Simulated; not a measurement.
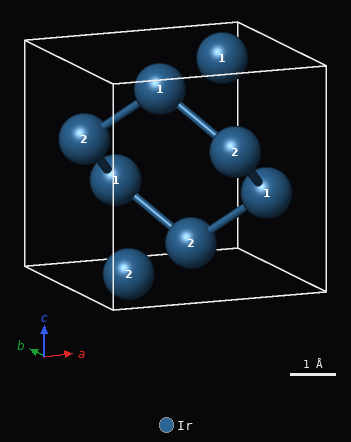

The structure as given in the input (ball-and-stick view of the cell 4 times as large as that of the calculation, set on its symmetry axes, seen slightly off an axis; atoms are numbered from 1 in the order of the input). An atom can appear more than once, as a periodic image.

# Geometry relaxation of Ir (part 1 of 2)

The run: geometry relaxation of Ir (Fd-3m, 2 atoms in the cell). Method and program: DFT, LDA, PAW with the program's default frozen-core files, scalar-relativistic, no spin polarisation.

The structure was built on a prototype by a generator; it need not be a known phase. It belongs to a series of runs on one base structure; here: cell relaxed at zero pressure. Figures and captions count atoms from 1; the log counts them from 0 in places.

**The input**
```yaml
crystal:
  lattice:
    - [0.0, 2.586630084, 2.586630084]
    - [2.586630084, 0.0, 2.586630084]
    - [2.586630084, 2.586630084, 0.0]
  atoms:
    - { symbol: Ir, position: [-0.125, -0.125, -0.125] }
    - { symbol: Ir, position: [0.125, 0.125, 0.125] }
kpoints:
  mp_grid: { grid: [13, 13, 13] }
scf:
  occupations: { method: fermi_dirac, width: 0.1 }
hamiltonian:
  xc: lda
  pseudopotentials: { kind: paw }
output:
  forces: true
  stress: true
  write_density: true
  write_potential: true
  elf: true
  volumetric_format: npy
relax:
  f_tol: 0.005
  max_steps: 40
  cell: {}
```

Launched with:
```bash
dft run input.yaml --threads 1 --pin off --max-ram 2048MiB --backend cpu --events-out ev --progress --plain --runs-dir out
```

**Log**
```
Engine: dft, aarch64-unknown-linux-gnu
Pseudopotentials: kind: paw
Pseudopotential: Ir, paw, valence charge 17, recommended cutoff 420 eV (normal), Ir.paw
Functional definition: SPW92
  exchange = slater_x
  correlation = pw_c
Crystal: 2 atoms, lattice volume = 34.612 Å³
Basis set: ecut = 420 eV, 645 PW (Γ)
Bands: 21, of which v1, the nominal top of the filled ones, is band 17 counted from 1 (16 counted from 0)
Symmetry: 48 space group operations
Space group: Fd-3m (ITA 227), of the structure as read, at distance tolerance 3.3e-5 Å
k-points: 84 of 2197
Non-local potential: Ir, projectors of the file, l = 0: 3, l = 1: 2, l = 2: 2, l = 3: 1
PAW form: soft (Blöchl's): semilocal exchange-correlation on the pseudo side does not see the compensation charge
PAW frozen core: Ir, regenerated for the run's functional, and the local potential with it (the file was generated under x = pbe(κ = 0.804, μ = 0.2195149727645171), c = pbe(β = 0.06672455060314922))
PAW one-centre angular grid: Ir, 590 points (default); XC on 64 Gauss nodes
Initial density: superposition of atomic densities (neutral atoms: chi_scale 0, normalization atom), corrected by the library's trained network
Initial wavefunctions: pseudopotential atomic-orbital guess
Functional: x = slater, c = lda
SCF iter   1: F=—  HF=-23323.424384 eV  |F-HF|=—  |Δ(HF+E_count)|=         —  Δρ=1.15e-2  dr2=4.32e-2  ethr=1.77e-3  ⟨swp⟩=5.2  Hψ=7599  notcnv=0
preconditioner: auto → Kerker (q_TF=auto, 2.720 Å⁻¹)  [metal: Δε(μ)=0.006 eV  Ē_g=8.153 eV  σ=0.100 eV  W_gap=0.02  n_scr=14 (ndim 8)  ℏωp=26.8 eV  f_vac=0.000  D(μ)=1.58/eV (n_scr^D=14)]
SCF iter   2: F=—  HF=-23323.416679 eV  |F-HF|=—  |Δ(HF+E_count)|=   7.70e-3  Δρ=5.85e-3  dr2=1.24e-2  ethr=1.27e-4  ⟨swp⟩=1.0  Hψ=2437  notcnv=0
SCF iter   3: F=—  HF=-23323.413662 eV  |F-HF|=—  |Δ(HF+E_count)|=   3.02e-3  Δρ=9.74e-4  dr2=3.67e-4  ethr=3.64e-5  ⟨swp⟩=2.0  Hψ=2519  notcnv=0
SCF iter   4: F=—  HF=-23323.413552 eV  |F-HF|=—  |Δ(HF+E_count)|=   1.10e-4  Δρ=2.22e-4  dr2=2.70e-5  ethr=1.08e-6  ⟨swp⟩=2.4  Hψ=2558  notcnv=0
SCF iter   5: F=—  HF=-23323.413549 eV  |F-HF|=—  |Δ(HF+E_count)|=   2.83e-6  Δρ=5.82e-5  dr2=7.58e-7  ethr=7.95e-8  ⟨swp⟩=2.0  Hψ=2476  notcnv=0
SCF iter   6: F=-23323.413550 eV  HF=-23323.413550 eV  |F-HF|=2.37e-8  |Δ(HF+E_count)|=   3.94e-7  Δρ=1.34e-5  dr2=4.16e-8  ethr=2.94e-10  ⟨swp⟩=7.5  Hψ=10256  notcnv=0
SCF 1 converged in 6 iterations: F = -23323.413550 eV  dr2 = 4.16e-8
  greatest PAW one-centre occupation: 1.000 electrons in one spin orbital (limit 2), on the Ir atom at site 1 (counted from 0), in its partial waves of l = 0
relax step   1: F+E_penalty+E_count = -23323.41354980 eV  Δ(F+E_penalty+E_count) = +0.000e0 eV  max|allowed force component| = 1.619e-17 eV/Å  Δτ_max = 0.0000 Å  P = +55.936 GPa  Ω = 34.612 Å³  (6 SCF iters, dr2 threshold 1.00e-7 eV, accepted)
Crystal: 2 atoms, lattice volume = 39.925 Å³
Basis set: ecut = 420 eV, 749 PW (Γ)
Initial density: handed on by an earlier stage of this run
Initial wavefunctions: those handed on with the density
iter 1 solved again at ethr=7.16e-5 eV; its pass at ethr=3.10e-3 eV (dr2=2.43e-2 eV) is discarded
SCF iter   1: F=—  HF=-23324.349545 eV  |F-HF|=—  |Δ(HF+E_count)|=         —  Δρ=8.14e-3  dr2=2.36e-2  ethr=7.16e-5  ⟨swp⟩=1.0  Hψ=9230  notcnv=0
preconditioner: auto → Kerker (q_TF=auto, 2.656 Å⁻¹)  [metal: Δε(μ)=0.040 eV  Ē_g=6.969 eV  σ=0.100 eV  W_gap=0.10  n_scr=14 (ndim 8)  ℏωp=24.9 eV  f_vac=0.007  D(μ)=1.92/eV (n_scr^D=14)]
SCF iter   2: F=—  HF=-23324.347662 eV  |F-HF|=—  |Δ(HF+E_count)|=   1.88e-3  Δρ=4.87e-3  dr2=1.00e-2  ethr=6.95e-5  ⟨swp⟩=1.0  Hψ=1764  notcnv=0
SCF iter   3: F=—  HF=-23324.345329 eV  |F-HF|=—  |Δ(HF+E_count)|=   2.33e-3  Δρ=9.30e-4  dr2=5.43e-4  ethr=2.94e-5  ⟨swp⟩=2.2  Hψ=2459  notcnv=0
SCF iter   4: F=—  HF=-23324.345238 eV  |F-HF|=—  |Δ(HF+E_count)|=   9.07e-5  Δρ=2.35e-4  dr2=2.09e-5  ethr=1.60e-6  ⟨swp⟩=2.5  Hψ=2513  notcnv=0
SCF iter   5: F=—  HF=-23324.345248 eV  |F-HF|=—  |Δ(HF+E_count)|=   9.95e-6  Δρ=3.79e-5  dr2=3.95e-7  ethr=6.14e-8  ⟨swp⟩=2.0  Hψ=2328  notcnv=0
SCF iter   6: F=-23324.345249 eV  HF=-23324.345249 eV  |F-HF|=4.21e-9  |Δ(HF+E_count)|=   2.48e-7  Δρ=4.55e-6  dr2=4.23e-9  ethr=5.88e-10  ⟨swp⟩=7.5  Hψ=10276  notcnv=0
SCF 2 converged in 6 iterations: F = -23324.345249 eV  dr2 = 4.23e-9
relax step   2: F+E_penalty+E_count = -23324.34524856 eV  Δ(F+E_penalty+E_count) = -9.317e-1 eV  max|allowed force component| = 4.279e-17 eV/Å  Δτ_max = 0.0000 Å  P = +6.445 GPa  Ω = 39.925 Å³  energy of the carried Pulay correction = -1.254e-3 eV  (6 SCF iters, dr2 threshold 2.00e-7 eV, accepted)
Crystal: 2 atoms, lattice volume = 40.739 Å³
Basis set: ecut = 420 eV, 821 PW (Γ)
iter 1 solved again at ethr=8.78e-7 eV; its pass at ethr=3.10e-3 eV (dr2=2.99e-4 eV) is discarded
SCF iter   1: F=—  HF=-23324.365319 eV  |F-HF|=—  |Δ(HF+E_count)|=         —  Δρ=1.06e-3  dr2=2.79e-4  ethr=8.78e-7  ⟨swp⟩=2.1  Hψ=9827  notcnv=0
preconditioner: auto → Kerker (q_TF=auto, 2.647 Å⁻¹)  [metal: Δε(μ)=0.026 eV  Ē_g=6.823 eV  σ=0.100 eV  W_gap=0.07  n_scr=14 (ndim 8)  ℏωp=24.7 eV  f_vac=0.005  D(μ)=2.00/eV (n_scr^D=14)]
SCF iter   2: F=—  HF=-23324.365304 eV  |F-HF|=—  |Δ(HF+E_count)|=   1.51e-5  Δρ=6.39e-4  dr2=1.26e-4  ethr=8.20e-7  ⟨swp⟩=1.0  Hψ=1764  notcnv=0
SCF iter   3: F=—  HF=-23324.365277 eV  |F-HF|=—  |Δ(HF+E_count)|=   2.68e-5  Δρ=9.93e-5  dr2=6.48e-6  ethr=3.72e-7  ⟨swp⟩=2.5  Hψ=2480  notcnv=0
iter 4 did not close the SCF: its close was put off for the readings that it lacked (scf_convergence_deferred on its scf_iter line)
SCF iter   4: F=-23324.365276 eV  HF=-23324.365276 eV  |F-HF|=3.96e-8  |Δ(HF+E_count)|=   8.21e-7  Δρ=2.34e-5  dr2=1.72e-7  ethr=1.90e-8  ⟨swp⟩=2.0  Hψ=2435  notcnv=0
iter 5 did not close the SCF: its close was put off for the readings that it lacked (scf_convergence_deferred on its scf_iter line)
SCF iter   5: F=-23324.365276 eV  HF=-23324.365276 eV  |F-HF|=2.11e-9  |Δ(HF+E_count)|=   4.28e-8  Δρ=4.73e-6  dr2=8.44e-9  ethr=5.06e-10  ⟨swp⟩=1.2  Hψ=1815  notcnv=0
SCF iter   6: F=-23324.365276 eV  HF=-23324.365276 eV  |F-HF|=1.09e-10  |Δ(HF+E_count)|=   3.29e-9  Δρ=5.44e-7  dr2=6.68e-11  ethr=2.48e-11  ⟨swp⟩=4.8  Hψ=9257  notcnv=0
SCF 3 converged in 6 iterations: F = -23324.365276 eV  dr2 = 6.68e-11
relax step   3: F+E_penalty+E_count = -23324.36527624 eV  Δ(F+E_penalty+E_count) = -2.003e-2 eV  max|allowed force component| = 3.874e-17 eV/Å  Δτ_max = 0.0000 Å  P = +1.603 GPa  Ω = 40.739 Å³  energy of the carried Pulay correction = -1.430e-3 eV  (6 SCF iters, dr2 threshold 2.00e-7 eV, accepted)
Crystal: 2 atoms, lattice volume = 41.038 Å³
iter 1 solved again at ethr=1.67e-7 eV; its pass at ethr=3.10e-3 eV (dr2=5.68e-5 eV) is discarded
SCF iter   1: F=—  HF=-23324.366660 eV  |F-HF|=—  |Δ(HF+E_count)|=         —  Δρ=3.83e-4  dr2=3.47e-5  ethr=1.67e-7  ⟨swp⟩=2.0  Hψ=8754  notcnv=0
preconditioner: auto → Kerker (q_TF=auto, 2.644 Å⁻¹)  [metal: Δε(μ)=0.025 eV  Ē_g=6.770 eV  σ=0.100 eV  W_gap=0.06  n_scr=14 (ndim 8)  ℏωp=24.6 eV  f_vac=0.005  D(μ)=2.03/eV (n_scr^D=14)]
SCF iter   2: F=—  HF=-23324.366658 eV  |F-HF|=—  |Δ(HF+E_count)|=   1.92e-6  Δρ=2.31e-4  dr2=1.58e-5  ethr=1.02e-7  ⟨swp⟩=1.0  Hψ=1764  notcnv=0
SCF iter   3: F=—  HF=-23324.366655 eV  |F-HF|=—  |Δ(HF+E_count)|=   3.55e-6  Δρ=3.54e-5  dr2=7.81e-7  ethr=4.66e-8  ⟨swp⟩=2.5  Hψ=2497  notcnv=0
iter 4 did not close the SCF: its close was put off for the readings that it lacked (scf_convergence_deferred on its scf_iter line)
SCF iter   4: F=-23324.366655 eV  HF=-23324.366655 eV  |F-HF|=3.74e-9  |Δ(HF+E_count)|=   9.00e-8  Δρ=6.93e-6  dr2=1.86e-8  ethr=2.30e-9  ⟨swp⟩=2.2  Hψ=2426  notcnv=0
iter 5 did not close the SCF: its close was put off for the readings that it lacked (scf_convergence_deferred on its scf_iter line)
SCF iter   5: F=-23324.366655 eV  HF=-23324.366655 eV  |F-HF|=4.26e-10  |Δ(HF+E_count)|=   5.36e-9  Δρ=1.53e-6  dr2=7.07e-10  ethr=5.46e-11  ⟨swp⟩=2.1  Hψ=2323  notcnv=0
SCF iter   6: F=-23324.366655 eV  HF=-23324.366655 eV  |F-HF|=1.09e-11  |Δ(HF+E_count)|=  4.33e-10  Δρ=1.77e-7  dr2=5.74e-12  ethr=2.08e-12  ⟨swp⟩=4.8  Hψ=8414  notcnv=0
SCF 4 converged in 6 iterations: F = -23324.366655 eV  dr2 = 5.74e-12
relax step   4: F+E_penalty+E_count = -23324.36665458 eV  Δ(F+E_penalty+E_count) = -1.378e-3 eV  max|allowed force component| = 7.401e-17 eV/Å  Δτ_max = 0.0000 Å  P = -0.048 GPa  Ω = 41.038 Å³  energy of the carried Pulay correction = -1.494e-3 eV  (6 SCF iters, dr2 threshold 2.00e-7 eV, accepted)
Initial wavefunctions: pseudopotential atomic-orbital guess (no wavefunctions were taken with the density)
iter 1 solved again at ethr=2.56e-7 eV; its pass at ethr=3.10e-3 eV (dr2=8.69e-5 eV) is discarded
SCF iter   1: F=—  HF=-23324.369451 eV  |F-HF|=—  |Δ(HF+E_count)|=         —  Δρ=9.22e-4  dr2=1.16e-5  ethr=2.56e-7  ⟨swp⟩=3.0  Hψ=11732  notcnv=0
preconditioner: auto → Kerker (q_TF=auto, 2.644 Å⁻¹)  [metal: Δε(μ)=0.008 eV  Ē_g=6.772 eV  σ=0.100 eV  W_gap=0.02  n_scr=14 (ndim 8)  ℏωp=24.6 eV  f_vac=0.004  D(μ)=2.03/eV (n_scr^D=14)]
SCF iter   2: F=—  HF=-23324.369574 eV  |F-HF|=—  |Δ(HF+E_count)|=   1.23e-4  Δρ=4.69e-4  dr2=2.91e-6  ethr=3.42e-8  ⟨swp⟩=1.0  Hψ=1764  notcnv=0
SCF iter   3: F=—  HF=-23324.369619 eV  |F-HF|=—  |Δ(HF+E_count)|=   4.53e-5  Δρ=1.12e-5  dr2=8.53e-9  ethr=8.55e-9  ⟨swp⟩=1.0  Hψ=1764  notcnv=0
SCF iter   4: F=—  HF=-23324.369619 eV  |F-HF|=—  |Δ(HF+E_count)|=   1.21e-8  Δρ=1.42e-6  dr2=3.15e-10  ethr=2.51e-11  ⟨swp⟩=2.4  Hψ=3198  notcnv=0
SCF iter   5: F=—  HF=-23324.369619 eV  |F-HF|=—  |Δ(HF+E_count)|=  8.37e-11  Δρ=2.26e-7  dr2=2.55e-11  ethr=1.00e-12  ⟨swp⟩=2.3  Hψ=2684  notcnv=0
SCF iter   6: F=-23324.369619 eV  HF=-23324.369619 eV  |F-HF|=3.64e-12  |Δ(HF+E_count)|=  7.28e-12  Δρ=8.28e-8  dr2=3.59e-12  ethr=1.00e-12  ⟨swp⟩=5.0  Hψ=7092  notcnv=0
SCF 5 converged in 6 iterations: F = -23324.369619 eV  dr2 = 3.59e-12
relax step   5: F+E_penalty+E_count = -23324.36961949 eV  Δ(F+E_penalty+E_count) = -2.965e-3 eV  max|allowed force component| = 7.401e-17 eV/Å  Δτ_max = 0.0000 Å  P = +0.155 GPa  Ω = 41.038 Å³  stress off target by 1.55e-1 GPa  SCF on the basis re-selected at this cell (its energy is not comparable with the rows above)  (6 SCF iters)
basis re-selected at this cell: Δ(F+E_penalty+E_count) = -2.965e-3 eV, ΔP = +0.203 GPa vs the last step (what re-selecting the basis moved, of the pressure what is left beyond the Pulay correction that the steps carried, after the strain that the cell walked since its last selection, with what the two solves' SCF thresholds leave and, on support functions, any second-order correction that the steps lacked; it is no measure of the basis error at this ecutwfc). The dense FFT grid was sized anew with the basis: this SCF ran on 27×27×27 points, the steps before it on 25×25×25, so part of this shift can come from that change (see relax.cell in the input reference). This SCF's stress stands 1.55e-1 GPa from its target on what of the cell is left free (relax.cell.stress_tol is 5.00e-2 GPa) and its largest allowed force component is 7.40e-17 eV/Å (relax.f_tol is 5.00e-3 eV/Å): not within both, so this SCF does not close the relaxation
Crystal: 2 atoms, lattice volume = 41.066 Å³
iter 1 solved again at ethr=1.32e-9 eV; its pass at ethr=3.10e-3 eV (dr2=4.50e-7 eV) is discarded
SCF iter   1: F=—  HF=-23324.369629 eV  |F-HF|=—  |Δ(HF+E_count)|=         —  Δρ=3.48e-5  dr2=2.94e-7  ethr=1.32e-9  ⟨swp⟩=2.7  Hψ=9554  notcnv=0
preconditioner: auto → Kerker (q_TF=auto, 2.644 Å⁻¹)  [metal: Δε(μ)=0.008 eV  Ē_g=6.767 eV  σ=0.100 eV  W_gap=0.02  n_scr=14 (ndim 8)  ℏωp=24.6 eV  f_vac=0.004  D(μ)=2.03/eV (n_scr^D=14)]
SCF iter   2: F=—  HF=-23324.369629 eV  |F-HF|=—  |Δ(HF+E_count)|=   1.44e-8  Δρ=2.11e-5  dr2=1.37e-7  ethr=8.66e-10  ⟨swp⟩=1.0  Hψ=1764  notcnv=0
iter 3 did not close the SCF: its close was put off for the readings that it lacked (scf_convergence_deferred on its scf_iter line)
SCF iter   3: F=-23324.369629 eV  HF=-23324.369629 eV  |F-HF|=1.99e-9  |Δ(HF+E_count)|=   3.02e-8  Δρ=3.27e-6  dr2=6.61e-9  ethr=4.02e-10  ⟨swp⟩=2.6  Hψ=2477  notcnv=0
iter 4 did not close the SCF: its close was put off for the readings that it lacked (scf_convergence_deferred on its scf_iter line)
SCF iter   4: F=-23324.369629 eV  HF=-23324.369629 eV  |F-HF|=3.64e-11  |Δ(HF+E_count)|=  6.51e-10  Δρ=6.30e-7  dr2=1.64e-10  ethr=1.94e-11  ⟨swp⟩=2.1  Hψ=2422  notcnv=0
iter 5 did not close the SCF: its close was put off for the readings that it lacked (scf_convergence_deferred on its scf_iter line)
SCF iter   5: F=-23324.369629 eV  HF=-23324.369629 eV  |F-HF|=0.00e0  |Δ(HF+E_count)|=  4.73e-11  Δρ=1.39e-7  dr2=5.86e-12  ethr=1.00e-12  ⟨swp⟩=1.0  Hψ=1765  notcnv=0
SCF iter   6: F=-23324.369629 eV  HF=-23324.369629 eV  |F-HF|=0.00e0  |Δ(HF+E_count)|=  1.09e-11  Δρ=1.28e-8  dr2=4.70e-14  ethr=1.00e-12  ⟨swp⟩=4.0  Hψ=6863  notcnv=0
SCF 6 converged in 6 iterations: F = -23324.369629 eV  dr2 = 4.70e-14
relax step   6: F+E_penalty+E_count = -23324.36962862 eV  Δ(F+E_penalty+E_count) = -9.125e-6 eV  max|allowed force component| = 3.874e-17 eV/Å  Δτ_max = 0.0000 Å  P = +0.006 GPa  Ω = 41.066 Å³  energy of the carried Pulay correction = -5.066e-6 eV  (6 SCF iters, accepted)
iter 1 solved again at ethr=2.06e-7 eV; its pass at ethr=3.10e-3 eV (dr2=7.01e-5 eV) is discarded
SCF iter   1: F=—  HF=-23324.369632 eV  |F-HF|=—  |Δ(HF+E_count)|=         —  Δρ=1.10e-6  dr2=5.58e-10  ethr=2.06e-7  ⟨swp⟩=3.0  Hψ=11766  notcnv=0
eigensolver tolerance schedule: the retry pair's looser diagonalisation over-reported the residual by 125608.18 of it (diagonalisation noise at an unbounded share of the residual, at the tolerance the schedule requests for it); recorded, not acted on — ethr = c·dr2/N_el stays at c = 1.0e-1
SCF iter   2: F=—  HF=-23324.369632 eV  |F-HF|=—  |Δ(HF+E_count)|=   4.08e-7  Δρ=7.06e-7  dr2=1.10e-10  ethr=1.64e-12  ⟨swp⟩=3.2  Hψ=4582  notcnv=0
SCF iter   3: F=—  HF=-23324.369632 eV  |F-HF|=—  |Δ(HF+E_count)|=  3.64e-11  Δρ=4.81e-7  dr2=5.05e-11  ethr=1.00e-12  ⟨swp⟩=1.0  Hψ=1764  notcnv=0
iter 4 did not close the SCF: its close was put off for the readings that it lacked (scf_convergence_deferred on its scf_iter line)
SCF iter   4: F=-23324.369632 eV  HF=-23324.369632 eV  |F-HF|=1.82e-11  |Δ(HF+E_count)|=  2.18e-11  Δρ=3.53e-8  dr2=5.61e-13  ethr=1.00e-12  ⟨swp⟩=1.0  Hψ=1764  notcnv=0
iter 5 did not close the SCF: its close was put off for the readings that it lacked (scf_convergence_deferred on its scf_iter line)
SCF iter   5: F=-23324.369632 eV  HF=-23324.369632 eV  |F-HF|=7.28e-12  |Δ(HF+E_count)|=  1.46e-11  Δρ=2.21e-8  dr2=4.09e-13  ethr=1.00e-12  ⟨swp⟩=1.0  Hψ=1764  notcnv=0
iter 6 did not close the SCF: its close was put off for the readings that it lacked (scf_convergence_deferred on its scf_iter line)
SCF iter   6: F=-23324.369632 eV  HF=-23324.369632 eV  |F-HF|=1.09e-11  |Δ(HF+E_count)|=  7.28e-12  Δρ=1.91e-8  dr2=2.00e-13  ethr=1.00e-12  ⟨swp⟩=1.0  Hψ=1764  notcnv=0
iter 7 did not close the SCF: its close was put off for the readings that it lacked (scf_convergence_deferred on its scf_iter line)
SCF iter   7: F=-23324.369632 eV  HF=-23324.369632 eV  |F-HF|=3.64e-12  |Δ(HF+E_count)|=  1.46e-11  Δρ=9.96e-9  dr2=6.05e-14  ethr=1.00e-12  ⟨swp⟩=1.0  Hψ=1764  notcnv=0
SCF iter   8: F=-23324.369632 eV  HF=-23324.369632 eV  |F-HF|=1.46e-11  |Δ(HF+E_count)|=  1.09e-11  Δρ=2.95e-9  dr2=4.70e-15  ethr=1.00e-12  ⟨swp⟩=2.9  Hψ=5217  notcnv=0
SCF 7 converged in 8 iterations: F = -23324.369632 eV  dr2 = 4.70e-15
relax step   7: F+E_penalty+E_count = -23324.36963221 eV  Δ(F+E_penalty+E_count) = -3.593e-6 eV  max|allowed force component| = 3.585e-17 eV/Å  Δτ_max = 0.0000 Å  P = +0.006 GPa  Ω = 41.066 Å³  stress off target by 5.52e-3 GPa  SCF on the basis re-selected at this cell (its energy is not comparable with the rows above)  (8 SCF iters)
```

Cost: the run behind this (2 atoms in its input) needed 21 s (wall time) on one thread of Arm Neoverse V1, with a peak memory of 0.36 GiB. The host was shared, so the time is rough. The program was a development build.
